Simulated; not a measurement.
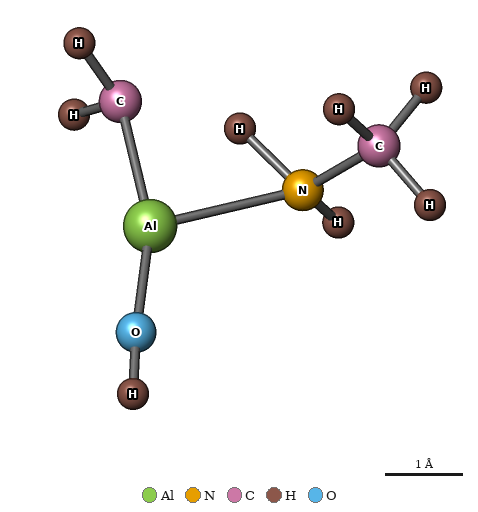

Starting structure of C$_{2}$H$_{8}$AlNO. A ball-and-stick model, seen at a tilt.

The reaction that was planned forms N2–H5 and breaks Al1–N2, C4–H5 (atoms numbered from 1 in input order).

Level of theory: RKS PBE0-D4/def2-SVP.

Input
```yaml
crystal:
  periodic: [false, false, false]
  atoms:
    - {symbol: Al, position_ang: [-1.191800, 0.650400, 0.007500]}
    - {symbol: N, position_ang: [0.519100, -0.367900, -0.622900]}
    - {symbol: C, position_ang: [1.140600, -1.511500, 0.020200]}
    - {symbol: C, position_ang: [0.069400, 1.961000, 0.634600]}
    - {symbol: H, position_ang: [0.735600, 0.686600, -0.061300]}
    - {symbol: O, position_ang: [-2.605600, -0.137500, -0.317900]}
    - {symbol: H, position_ang: [0.847300, -0.291100, -1.580400]}
    - {symbol: H, position_ang: [0.853700, -2.448200, -0.468600]}
    - {symbol: H, position_ang: [2.233900, -1.440400, 0.017100]}
    - {symbol: H, position_ang: [0.802800, -1.552800, 1.055400]}
    - {symbol: H, position_ang: [0.016200, 2.159700, 1.709100]}
    - {symbol: H, position_ang: [-0.039300, 2.930700, 0.138000]}
    - {symbol: H, position_ang: [-3.381900, -0.638800, -0.530900]}
basis:
  gaussian: {orbitals: def2-SVP}
hamiltonian: {xc: pbe0, dispersion: d4}
relax: {f_tol: 0.04, max_steps: 150, escape_saddle: false, constraints: [{distance: [1, 4]}, {distance: [0, 1]}, {distance: [3, 4]}]}
```

Command:
```bash
dft run in.yaml --threads 8 --pin off --events-out ev --progress --plain --max-ram 19148MiB
```

### Where does the constrained relaxation end?

The atom that moves furthest after the best rigid fit is H13 (0.87 Å). By element the largest moves are H 0.87 Å, C 0.22 Å, N 0.19 Å, O 0.18 Å, Al 0.15 Å. Near-neighbour distances that change, for instance: Al1–C4 1.924 → 1.857 Å, Al1–O6 1.651 → 1.699 Å, C3–H10 1.090 → 1.103 Å, C4–H12 1.095 → 1.107 Å. Among the angles between lasting bonds that change: Al1–O6–H13 176.0° → 128.6°, C4–Al1–O6 161.9° → 151.6°, Al1–C4–H11 114.3° → 124.1°. Over 19 accepted moves (23 points after the start) the energy falls by 0.251 eV. The largest force component left free by the constraints goes from 0.81 to 0.015 eV/Å. The line search rejected the trial steps at points 8, 10, 16, 19 of the run, counted from 0.

The structure at the end:

```xyz
13

Al   -1.1965    0.7434   -0.1046
N     0.5907   -0.1925   -0.6446
C     0.9487   -1.4753   -0.0705
C    -0.0671    1.9494    0.7429
H     0.7496    0.7100    0.1519
O    -2.6041   -0.2069   -0.1505
H     1.0020   -0.0493   -1.5655
H     0.4297   -2.3228   -0.5507
H     2.0333   -1.6703   -0.1236
H     0.6721   -1.4801    0.9976
H    -0.3351    2.5157    1.6463
H     0.4679    2.6146    0.0387
H    -2.6913   -1.1357   -0.3676
```

The end point in the same view:

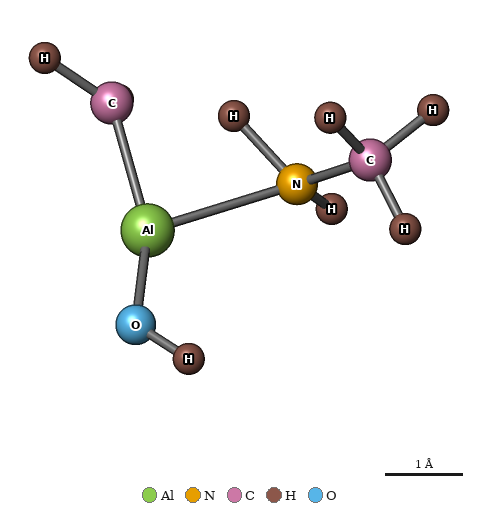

The PBE0-D4/def2-SVP run behind this (13 atoms in its input) took 40 s (wall time) on 8 threads of virtual AMD Turin. The host was shared, so the time is rough. The program was a development build.
